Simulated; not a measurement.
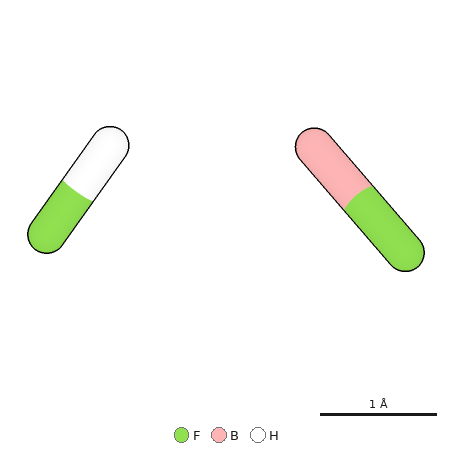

The picture shows a molecular structure as a stick model.

The computed structure is the end point of a PBE-D4/def2-SVP optimisation. No frequency run is at hand to confirm it as a minimum.

What is the molecular formula?

BF₂H, 4 atoms: 1 boron, 2 fluorine and 1 hydrogen. Judged by distances it falls into 2 fragments: BF, HF.

How many atoms are distinct by symmetry?

4: 1 F, 1 B, 1 F, 1 H.

What is the point group of this geometry?

Cs.

Count the bonded pairs by element.

1 B–F, 1 F–H. Sticks follow a distance rule.

The run behind this (4 atoms in its input) took 8.5 s of wall time on 2 threads of Arm Neoverse V1. The host was shared with other jobs. The program was a development build.
